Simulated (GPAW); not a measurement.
# Ni K-edge XANES of MgNi3C (Pm-3m), part 2 of 3

Aim: the near-edge shape at the Ni K edge of MgNi3C (Pm-3m), and what the core hole does to it.

GPAW 26.7.0; X-ray absorption from dipole matrix elements to empty bands, plane-wave PAW LDA.

So far. Step 2 (Ground state of the crystal): The mesh shows no gap, so the system is treated as a metal and the core electron is put at the Fermi level (neutral cell). Step 3 (Spectrum without a core hole, Ni atom 1): Main maxima below 30 eV (height): 0.8 eV (0.41), 3.9 eV (0.68), 8.0 eV (1.29), 17.0 eV (1.64), 20.9 eV (1.83) and 25.4 eV (1.62). A K edge sees empty p states, which here mix into the lowest empty bands, so that weight starts at the zero.

### 5. Spectrum with XCH, Ni atom 1

The holes are 5.4 Å apart. In GPAW the data set carries the hole's charge, so charge=0 means a charged cell and charge=-1 a neutral one. The excited electron is kept in the cell, where it fills the lowest empty states and screens the hole. After the field has converged, empty bands are computed with the density fixed and the dipole matrix elements are summed.

Input file xas.py:

```python
import numpy as np
from ase import Atoms
from ase.parallel import parprint, paropen
from gpaw import GPAW, PW, FermiDirac, Mixer, MixerDif, setup_paths
from gpaw.test import gen
setup_paths.insert(0, '.')
gen('Ni', name='fch1s', xcname='LDA', corehole=(1, 0, 1), write_xml=True)
from gpaw.mpi import world
world.barrier()

atoms = Atoms('Ni6Mg2C2',
    cell=[[3.8089, 0, 3.8089],
     [0, 3.8089, 3.8089],
     [-3.8089, 0, 3.8089]],
    scaled_positions=[[0, 0.5, 0.5],
     [0.5, 0.5, 0],
     [0.5, 0, 0],
     [0, 0, 0.5],
     [0, 0.5, 0],
     [0.5, 0.5, 0.5],
     [0, 0, 0],
     [0.5, 0, 0.5],
     [0.25, 0.5, 0.75],
     [0.75, 0.5, 0.25]],
    magmoms=[2.0, 2.0, 2.0, 2.0, 2.0, 2.0, 0.0, 0.0, 0.0, 0.0],
    pbc=True)
atoms.calc = calc = GPAW(legacy_gpaw=True, mode=PW(430, force_complex_dtype=True), xc='LDA', setups={0: 'fch1s'},
    kpts={'size': (6, 6, 6), 'gamma': True}, occupations=FermiDirac(0.1),
    charge=-1, mixer=MixerDif(0.05, 8, 50), maxiter=150,
    convergence={'density': 0.0001, 'eigenstates': 1e-6}, txt='scf.txt')
energy = atoms.get_potential_energy() + calc.get_reference_energy()
ef = calc.get_fermi_level()
out = dict(energy=energy, fermi=ef, forces=atoms.get_forces().tolist(), magmoms=atoms.get_magnetic_moments().tolist())
parprint(f'all-electron energy {energy:.4f} eV, Fermi level {ef:.4f} eV')
ev = np.array([[calc.get_eigenvalues(k, s) for k in range(len(calc.get_ibz_k_points()))] for s in range(calc.get_number_of_spins())])
out['homo'], out['lumo'], out['counts'] = ev[ev < ef].max(), ev[ev > ef].min(), sorted(set((ev < ef).sum((0, 2)).tolist()))
out['filled'] = (ev[:, 0] < ef).sum(1).tolist()

from ase.units import Ha
from gpaw.xas import dipole_matrix_elements
nb = int(calc.get_number_of_electrons() / 2) + 99
top, nb = nb, nb + 8 + nb // 12
nscf = calc.fixed_density(kpts={'size': (6, 6, 6), 'gamma': True}, nbands=nb,
    convergence={'bands': top, 'eigenstates': 5e-3}, maxiter=60, txt='nscf.txt')
cell = atoms.cell.array
ops = [cell.T @ U.T @ np.linalg.inv(cell.T) for U in nscf.wfs.kd.symmetry.op_scc]
E = np.arange(-6, 34, 0.1)
fwhm = np.interp(E, [4, 25], [1.44, 3.5])
Y, X, zero, highest = 0, 0, 1e9, 1e9
for spin in range(nscf.get_number_of_spins()):
    wfs = nscf.wfs
    mine = wfs.bd.get_slice()  # this rank's bands
    A = dipole_matrix_elements(wfs.setups[0])
    eps = np.zeros((wfs.kd.nibzkpts, nb))
    d = np.zeros((3, A.shape[1], wfs.kd.nibzkpts, nb), complex)
    for kpt in wfs.kpt_u:
        if kpt.s == spin and 0 in kpt.P_ani:
            eps[kpt.k, mine] = kpt.eps_n * Ha
            d[:, :, kpt.k, mine] = (kpt.weight * wfs.nspins / 2) ** 0.5 * np.inner(A, kpt.P_ani[0])
    world.sum(eps)
    world.sum(d)
    T = np.einsum('amkn,bmkn->abkn', d, d.conj()).real
    T = sum(np.einsum('ai,ijkn,bj->abkn', R, T, R) for R in ops) / len(ops)
    empty = eps > ef
    zero, highest = min(zero, eps[empty].min()), min(highest, eps[:, top - 1].min())
    lines = [(eps, T, empty)] if spin == 0 else lines + [(eps, T, empty)]
for eps, T, empty in lines:
    f = np.einsum('aakn->akn', T).reshape(3, -1)
    x = eps.ravel() - zero
    w = np.interp(x, E, fwhm) / 2.35482
    g = np.exp(-0.5 * ((E[:, None] - x) / w) ** 2) / (w * (2 * np.pi) ** 0.5)
    Y = Y + (f * empty.ravel()) @ g.T
    X = X + (f * ~empty.ravel()) @ g.T
out.update(E=E.round(2).tolist(), xas=Y.tolist(), xes=X.tolist(), zero=zero, valid=highest - zero, nk=len(eps), nb=nb)
for i in range(0, len(E), 10):
    parprint(f'{E[i]:7.2f}', *(f'{v:10.3e}' for v in Y[:, i]))
import json
with paropen('out.json', 'w') as f:
    json.dump(out, f)
```

The run is started by

```console
$ OMP_NUM_THREADS=1 mpirun -n 4 gpaw python xas.py
```

Numbers of over 12 decimals in the logs are rounded to 6 here.

Output:

```text
Input parameters:
  charge: -1
  convergence: {density: 0.0001,
                eigenstates: 1e-06}
  kpts: {gamma: True,
         size: (6, 6, 6)}
  maxiter: 150
  mixer: {backend: pulay,
          beta: 0.05,
          method: difference,
          nmaxold: 8,
          weight: 50}
  mode: {ecut: 430.0,
         force_complex_dtype: True,
         name: pw}
  occupations: {fixmagmom: False,
                name: fermi-dirac,
                width: 0.1}
  setups: {0: fch1s}

Initialize ...

[... PAW data sets ...]

Reference energy: -252339.252681  # eV

Spin-polarized calculation.
Initial magnetic moment: 12.000000

[... convergence settings ...]
Symmetries present (total): 8
  [... symmetry matrices ...]

216 k-points: 6 x 6 x 6 Monkhorst-Pack grid + [1/12,1/12,1/12]
46 k-points in the irreducible part of the Brillouin zone
       k-points in crystal coordinates                weights
   0:     0.00000000    0.00000000    0.00000000          1/216
   1:     0.16666667   -0.16666667   -0.16666667          2/216
   2:     0.16666667    0.00000000   -0.16666667          4/216
   3:     0.16666667    0.00000000    0.00000000          4/216
   4:     0.16666667    0.16666667   -0.16666667          2/216
   5:     0.16666667    0.16666667    0.00000000          4/216
   6:     0.16666667    0.16666667    0.16666667          2/216
   7:     0.33333333   -0.33333333   -0.33333333          2/216
   8:     0.33333333   -0.33333333    0.16666667          4/216
   9:     0.33333333   -0.16666667   -0.33333333          4/216
          ...
  45:     0.50000000    0.50000000    0.50000000          1/216

Wave functions: Plane wave expansion
  Cutoff energy: 430.000 eV
  Number of coefficients (min, max): 2214, 2253
  Pulay-stress correction: 0.000000 eV/Ang^3 (de/decut=0.000000)
  Using FFTW library
  Wavefunction extrapolation:
    Improved wavefunction reuse through dual PAW basis

Occupation numbers: Fermi-Dirac:
  width: 0.1000  # eV

Eigensolver
   Davidson(niter=2)

Densities:
  Coarse grid: 27*27*27 grid
  Fine grid: 54*54*54 grid
  Total Charge: 0.000000

Density mixing:
  Method: difference
  Backend: pulay
  Linear mixing parameter: 0.05
  old densities: 8
  Width of damping distribution: 1.1
  Damping of long wavelength oscillations: 50

[... Hamiltonian set-up ...]
Number of atoms: 10
Number of atomic orbitals: 96
Number of bands in calculation: 87
Number of valence electrons: 125
Bands to converge: occupied

... initialized

Initializing position-dependent things.

Density initialized from atomic densities
Creating initial wave functions:
  87 bands from LCAO basis set

         C   Ni   C

         Ni       Ni
            Mg

             Ni
       Ni       Ni

            Mg

Atomic positions and initial magnetic moments

Positions:
   0 Ni    -1.904450    1.904450    3.808900    ( 0.0000,  0.0000,  2.0000)
   1 Ni     1.904450    1.904450    3.808900    ( 0.0000,  0.0000,  2.0000)
   2 Ni     1.904450    0.000000    1.904450    ( 0.0000,  0.0000,  2.0000)
   3 Ni    -1.904450    0.000000    1.904450    ( 0.0000,  0.0000,  2.0000)
   4 Ni     0.000000    1.904450    1.904450    ( 0.0000,  0.0000,  2.0000)
   5 Ni     0.000000    1.904450    5.713350    ( 0.0000,  0.0000,  2.0000)
   6 Mg     0.000000    0.000000    0.000000    ( 0.0000,  0.0000,  0.0000)
   7 Mg     0.000000    0.000000    3.808900    ( 0.0000,  0.0000,  0.0000)
   8 C     -1.904450    1.904450    5.713350    ( 0.0000,  0.0000,  0.0000)
   9 C      1.904450    1.904450    5.713350    ( 0.0000,  0.0000,  0.0000)

Unit cell:
           periodic     x           y           z      points  spacing
  1. axis:    yes    3.808900    0.000000    3.808900    27     0.1629
  2. axis:    yes    0.000000    3.808900    3.808900    27     0.1411
  3. axis:    yes   -3.808900    0.000000    3.808900    27     0.1629

  Lengths:   5.386598   5.386598   5.386598
[...]
iter:  12  -120.579754   -3.84  -2.89    +0.0038
iter:  13  -120.586271c  -4.40  -3.21    -0.0003
iter:  14  -120.583254c  -5.60  -3.45    -0.0063
iter:  15  -120.578295c  -4.57  -3.56    -0.0086
iter:  16  -120.578403c  -6.40c -4.05c   -0.0090

Converged after 16 iterations.

Dipole moment: (0.000000, -0.000000, -0.000000) |e|*Ang

Total magnetic moment: (0.000000, 0.000000, -0.008988)
Local magnetic moments:
   0 Ni ( 0.000000,  0.000000, -0.008750)
   1 Ni ( 0.000000,  0.000000,  0.000391)
   2 Ni ( 0.000000,  0.000000, -0.000067)
   3 Ni ( 0.000000,  0.000000, -0.000067)
   4 Ni ( 0.000000,  0.000000, -0.000067)
   5 Ni ( 0.000000,  0.000000, -0.000067)
   6 Mg ( 0.000000,  0.000000,  0.000112)
   7 Mg ( 0.000000,  0.000000,  0.000112)
   8 C  ( 0.000000,  0.000000,  0.000198)
   9 C  ( 0.000000,  0.000000,  0.000198)

Energy contributions relative to reference atoms: (reference = -252339.252681)

Kinetic:       +101.115620
Potential:      -84.319786
External:        +0.000000
XC:            -137.135374
Entropy (-ST):   -0.176055
Local:           -0.150836
SIC:             +0.000000
--------------------------
Free energy:   -120.666430
Extrapolated:  -120.578403

Spin contamination: 0.006734 electrons
Showing only first 2 kpts
                      Up                     Down
 Kpt  Band  Eigenvalues  Occupancy  Eigenvalues  Occupancy
  0    60      6.81330    0.99966      6.81293    0.99966
  0    61      6.87019    0.99939      6.87009    0.99939
  0    62      6.87019    0.99939      6.87009    0.99939
  0    63      7.03047    0.99699      7.03018    0.99700

  1    60      6.80582    0.99968      6.80570    0.99968
  1    61      7.20221    0.98346      7.20100    0.98365
  1    62      7.29952    0.95739      7.29748    0.95821
  1    63      7.97943    0.02443      7.97057    0.02664

Fermi level: 7.61072

No gap
No difference between direct/indirect transitions

Forces in eV/Ang:
  0 Ni    0.00000    0.00000   -0.00000
  1 Ni    0.00000    0.00000   -0.00000
  2 Ni   -0.00000    0.00000    0.00000
  3 Ni    0.00000    0.00000    0.00000
  4 Ni   -0.00000    0.00000    0.00000
  5 Ni    0.00000    0.00000   -0.00000
  6 Mg    0.00000    0.00000    0.00000
  7 Mg    0.00000    0.00000   -0.00000
  8 C    -0.00000    0.00000    0.64622
  9 C    -0.00000    0.00000   -0.64622
Scalar-relativistic atomic LDA calculation for Ni (Nickel, Z=28)
Core hole in 1s state (1s occupation: 1.0)
600 radial gridpoints.
|------------------------------------------------|
|------------------------------------------------|
[... the atom generator's iteration count ...]

Energy contributions:
-------------------------
Kinetic:    +1223.879998
XC:           -53.069850
Potential:  -2381.487479
-------------------------
Total:      -1210.677332

state      eigenvalue         ekin         rmax
-----------------------------------------------
1s^1.0 :  -313.251645   396.006150        0.035
2s^2.0 :   -38.906168    76.597504        0.200
2p^6.0 :   -34.441347    76.049442        0.159
3s^2.0 :    -4.869961    17.150216        0.620
3p^6.0 :    -3.433483    15.489639        0.618
3d^8.0 :    -0.952222    10.900287        0.583
4s^2.0 :    -0.570148     1.970813        1.987
4p^0.0 :    -0.336120     1.272665        2.418
-----------------------------------------------
(units: Bohr and Hartree)

Generating PAW setup
Kinetic energy of the core from tauc = 1048.795935
Cutoffs:
rc(s)=2.200
rc(p)=2.280
rc(d)=2.150
rc(vbar)=2.220
rc(comp)=2.180
rc(nct)=2.280

Kinetic energy of the core states: 1039.798244
Charge: 1.0
Core electrons: 11.0
Valence electrons: 16.0
Pseudo-core charge: 0.029719
Shape function alpha=2.104
Pseudo-electron charge 3.652668
state    eigenvalue         norm
--------------------------------
4s(2) :    -0.570148     1.118509
*s    :     0.429852
3p(6) :    -3.433483     0.035119
4p(0) :    -0.336120     1.018635
3d(8) :    -0.952222     0.146902
*d    :     0.047778
--------------------------------

Diagonalizing with gridspacing h=0.050

state   all-electron     PAW
-------------------------------
4s:      -0.570148    -0.570533
3p:      -3.433483    -3.434132
3d:      -0.952222    -0.952912
*f:                   -0.019534
-------------------------------
all-electron energy -252459.8311 eV, Fermi level 7.6107 eV
  -6.00  1.999e-29  1.999e-29  2.229e-29
  -5.00  5.418e-23  5.418e-23  6.459e-23
  -4.00  1.041e-17  1.041e-17  1.315e-17
  -3.00  1.436e-13  1.436e-13  1.903e-13
  -2.00  1.458e-10  1.458e-10  2.016e-10
  -1.00  1.151e-08  1.151e-08  1.691e-08
  -0.00  8.213e-08  8.213e-08  1.345e-07
[...]
31.00  2.233e-07  2.233e-07  3.564e-07
  32.00  2.372e-07  2.372e-07  3.591e-07
  33.00  2.547e-07  2.547e-07  3.329e-07
```

It took 5.3 min on 4 MPI ranks of Intel Xeon 6975P-C (Granite Rapids), shared host; peak memory 0.8 GiB.

The Ni K spectrum, Ni atom 1, excited-electron core hole (neutral cell) (energy from the lowest empty level; intensity scaled to a mean of 1 over the first 20 eV):

| E (eV) | intensity |
| --- | --- |
| -2.0 | 0.00 |
| -0.5 | 0.15 |
| 1.0 | 0.37 |
| 2.5 | 0.43 |
| 4.0 | 0.68 |
| 5.5 | 0.79 |
| 7.0 | 1.18 |
| 8.5 | 1.03 |
| 10.0 | 0.81 |
| 11.5 | 0.87 |
| 13.0 | 0.94 |
| 14.5 | 1.26 |
| 16.0 | 1.57 |
| 17.5 | 1.55 |
| 19.0 | 1.52 |
| 20.5 | 1.69 |
| 22.0 | 1.51 |
| 23.5 | 1.40 |
| 25.0 | 1.40 |
| 26.5 | 1.29 |
| 28.0 | 1.06 |
| 29.5 | 0.87 |
| 31.0 | 0.85 |

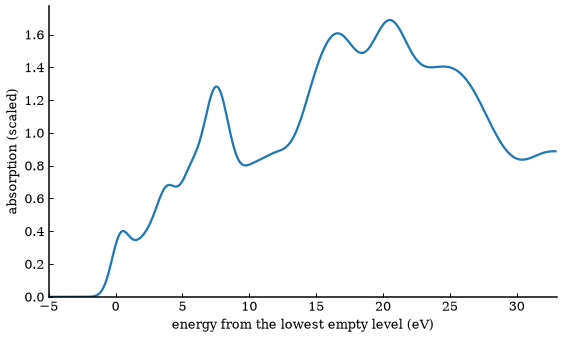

The Ni K edge, Ni atom 1, excited-electron core hole (neutral cell): main maxima at 7.5, 16.6 and 20.5 eV.

Main maxima below 30 eV (height): 0.6 eV (0.40), 7.5 eV (1.28), 16.6 eV (1.61) and 20.5 eV (1.69). 

The total-energy difference is 8311.85 eV.

### 6. Spectrum with FCH, Ni atom 1

The holes are 5.4 Å apart. In GPAW the data set carries the hole's charge, so charge=0 means a charged cell and charge=-1 a neutral one. The excited electron is left out and a uniform background balances the charge. After the field has converged, empty bands are computed with the density fixed and the dipole matrix elements are summed.

Changed against the first core-hole run: core hole to FCH.

Edit xas.py of step 5 so:

```diff
@@ -28,3 +28,3 @@
     kpts={'size': (6, 6, 6), 'gamma': True}, occupations=FermiDirac(0.1),
-    charge=-1, mixer=MixerDif(0.05, 8, 50), maxiter=150,
+    charge=0, mixer=MixerDif(0.05, 8, 50), maxiter=150,
     convergence={'density': 0.0001, 'eigenstates': 1e-6}, txt='scf.txt')
```

Output:

```text
Input parameters:
  convergence: {density: 0.0001,
                eigenstates: 1e-06}
  kpts: {gamma: True,
         size: (6, 6, 6)}
  maxiter: 150
  mixer: {backend: pulay,
          beta: 0.05,
          method: difference,
          nmaxold: 8,
          weight: 50}
  mode: {ecut: 430.0,
         force_complex_dtype: True,
         name: pw}
  occupations: {fixmagmom: False,
                name: fermi-dirac,
[...]
4s:      -0.570148    -0.570533
3p:      -3.433483    -3.434132
3d:      -0.952222    -0.952912
*f:                   -0.019534
-------------------------------
all-electron energy -252467.2381 eV, Fermi level 7.2676 eV
  -6.00  5.648e-30  5.648e-30  2.495e-29
  -5.00  1.677e-23  1.677e-23  6.642e-23
  -4.00  3.636e-18  3.636e-18  1.270e-17
  -3.00  5.866e-14  5.866e-14  1.783e-13
[...]
32.00  2.310e-07  2.310e-07  3.593e-07
  33.00  2.475e-07  2.475e-07  3.438e-07
[key lines of the parts left out:]
Converged after 18 iterations.
Dipole moment: (-0.000000, -0.000000, -0.000000) |e|*Ang
Free energy:   -128.099384
Fermi level: 7.26759
```

Wall time 5.4 min (4 MPI ranks); peak memory 0.8 GiB; 22 min of CPU time.

| E (eV) | first run | this run |
| --- | --- | --- |
| -2.0 | 0.00 | 0.00 |
| -1.0 | 0.04 | 0.03 |
| 0.0 | 0.31 | 0.31 |
| 1.0 | 0.37 | 0.41 |
| 2.0 | 0.37 | 0.36 |
| 3.0 | 0.53 | 0.49 |
| 4.0 | 0.68 | 0.68 |
| 5.0 | 0.71 | 0.67 |
| 6.0 | 0.88 | 0.84 |
| 7.0 | 1.18 | 1.08 |
| 8.0 | 1.21 | 1.30 |
| 9.0 | 0.87 | 1.01 |
| 10.0 | 0.81 | 0.83 |
| 11.0 | 0.85 | 0.85 |
| 12.0 | 0.88 | 0.89 |
| 13.0 | 0.94 | 0.93 |
| 14.0 | 1.12 | 1.06 |
| 15.0 | 1.39 | 1.33 |
| 16.0 | 1.57 | 1.56 |
| 17.0 | 1.59 | 1.64 |
| 18.0 | 1.50 | 1.56 |
| 19.0 | 1.52 | 1.52 |
| 20.0 | 1.66 | 1.64 |
| 21.0 | 1.66 | 1.72 |
| 22.0 | 1.51 | 1.60 |
| 23.0 | 1.41 | 1.46 |
| 24.0 | 1.40 | 1.43 |
| 25.0 | 1.40 | 1.44 |
| 26.0 | 1.35 | 1.42 |
| 27.0 | 1.23 | 1.32 |
| 28.0 | 1.06 | 1.16 |
| 29.0 | 0.92 | 0.99 |
| 30.0 | 0.84 | 0.88 |
| 31.0 | 0.85 | 0.86 |
| 32.0 | 0.88 | 0.88 |

Against the first run the r.m.s. difference is 5 %. The highest intensity below 24 eV goes from 20.5 eV (1.69) to 20.9 eV (1.72).

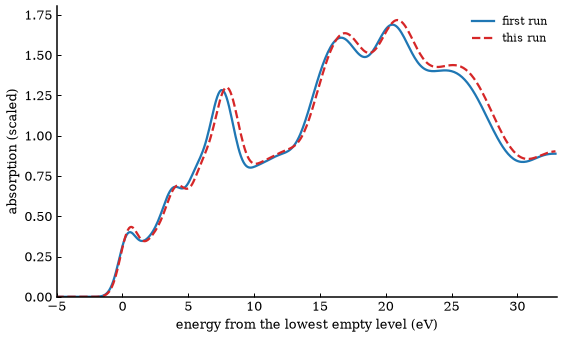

The effect of the change (core hole to FCH).

The photon energy of the zero moves by -0.10 eV.

### 7. Cell without a hole, the energy reference

The cell changes for the next run, so it gets a reference energy of its own.

Input file scf.py:

```python
import numpy as np
from ase import Atoms
from ase.parallel import parprint, paropen
from gpaw import GPAW, PW, FermiDirac, Mixer, MixerDif, setup_paths
from gpaw.test import gen
setup_paths.insert(0, '.')
gen('Ni', name='nch1s', xcname='LDA', corehole=(1, 0, 0), write_xml=True)
from gpaw.mpi import world
world.barrier()

atoms = Atoms('Ni3MgC',
    cell=[[3.8089, 0, 0],
     [0, 3.8089, 0],
     [0, 0, 3.8089]],
    scaled_positions=[[0.5, 0.5, 0],
     [0.5, 0, 0.5],
     [0, 0.5, 0.5],
     [0, 0, 0],
     [0.5, 0.5, 0.5]],
    magmoms=[2.0, 2.0, 2.0, 0.0, 0.0],
    pbc=True)
atoms.calc = calc = GPAW(legacy_gpaw=True, mode=PW(430, force_complex_dtype=True), xc='LDA', setups={0: 'nch1s'},
    kpts={'size': (6, 6, 6), 'gamma': True}, occupations=FermiDirac(0.1),
    charge=0, mixer=MixerDif(0.05, 8, 50), maxiter=150,
    convergence={'density': 0.0001, 'eigenstates': 1e-6}, txt='scf.txt')
energy = atoms.get_potential_energy() + calc.get_reference_energy()
ef = calc.get_fermi_level()
out = dict(energy=energy, fermi=ef, forces=atoms.get_forces().tolist(), magmoms=atoms.get_magnetic_moments().tolist())
parprint(f'all-electron energy {energy:.4f} eV, Fermi level {ef:.4f} eV')
ev = np.array([[calc.get_eigenvalues(k, s) for k in range(len(calc.get_ibz_k_points()))] for s in range(calc.get_number_of_spins())])
out['homo'], out['lumo'], out['counts'] = ev[ev < ef].max(), ev[ev > ef].min(), sorted(set((ev < ef).sum((0, 2)).tolist()))
out['filled'] = (ev[:, 0] < ef).sum(1).tolist()
import json
with paropen('out.json', 'w') as f:
    json.dump(out, f)
```

The run is started by

```console
$ OMP_NUM_THREADS=1 mpirun -n 4 gpaw python scf.py
```

Output:

```text
Input parameters:
  convergence: {density: 0.0001,
                eigenstates: 1e-06}
  kpts: {gamma: True,
         size: (6, 6, 6)}
  maxiter: 150
  mixer: {backend: pulay,
          beta: 0.05,
          method: difference,
          nmaxold: 8,
          weight: 50}
  mode: {ecut: 430.0,
         force_complex_dtype: True,
         name: pw}
  occupations: {fixmagmom: False,
                name: fermi-dirac,
[...]
*s    :     0.784720
3p(6) :    -2.618967     0.052480
4p(0) :    -0.049170     1.003908
3d(8) :    -0.335915     0.225674
*d    :     0.664085
--------------------------------

Diagonalizing with gridspacing h=0.050

state   all-electron     PAW
-------------------------------
4s:      -0.215280    -0.215531
3p:      -2.618967    -2.619713
3d:      -0.335915    -0.336667
*f:                    0.071842
-------------------------------
all-electron energy -130385.8478 eV, Fermi level 7.4863 eV
[key lines of the parts left out:]
Converged after 12 iterations.
Dipole moment: (-0.000000, -0.000000, -0.000000) |e|*Ang
Free energy:    -38.090100
Fermi level: 7.48626
```

Run time: 19 s. Hardware: 4 MPI ranks; peak memory 0.27 GiB; 75 s of CPU time.

(Continued in part 3 of 3.)

[Banner, clock and machine lines of the logs are left out without a mark of their own.]

[Logs are printed without paths, hosts, clocks, repeated set-up lines and the standing remarks that a program may print on its own settings, such as how far it seeks lower states.]

[Hosts, paths, dates, database ids (printed as entryN), source tags and the programs' standing remarks are cut or masked in the printed files.]

[Lists of maxima count a maximum above −3 eV only where it reaches 4 % of the highest in the window and stands out from its surroundings by 2 % of it (1.5 % where it reaches 55 %); shoulders and weaker maxima are passed over, and of the rest the first, up to two pre-edge ones and the few strongest are named.]
